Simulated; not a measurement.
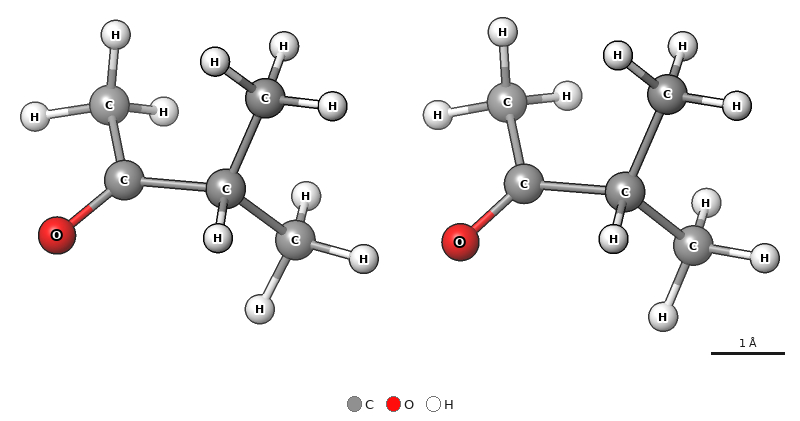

Two geometries of C$_{5}$H$_{10}$O (coarse preliminary run), drawn at one scale. One is the start of a relaxation, the other its converged end. The picture is a ball-and-stick view, seen at a tilt.

Level of theory: RKS PBE-D4/def2-SVP. (force threshold 0.03 eV/Å; at most 200 steps)

### Which geometry has the lower energy?

The right one is the relaxed one. The start comes from a force field. The energy falls by 0.407 eV in 8 accepted moves (9 points after the start). Largest force component: 2.9 eV/Å at the start, 0.0099 eV/Å at the end. The line search rejected the trial step at point 3 of the run, counted from 0. An H atom moves most after the best rigid fit: 0.24 Å. By element the largest moves are H 0.24 Å, O 0.13 Å, C 0.09 Å. Among the contacts that change: C–C 1.438 → 1.534 Å, C–H 1.043 → 1.110 Å, C–C 1.481 → 1.520 Å, C–H 1.072 → 1.111 Å. Bond angles that change, for instance: H–C–H 111.5° → 107.4°, C–C–H 115.8° → 111.9°, H–C–H 106.9° → 110.3°.

The run behind this (16 atoms in its input) needed 22 s of wall time on 2 threads of AMD EPYC 7R13. The command was `dft run in.yaml --threads 2 --pin off --events-out ev --progress --plain --max-ram 32768MiB --backend cpu`. The host was shared, and the program was a development build.
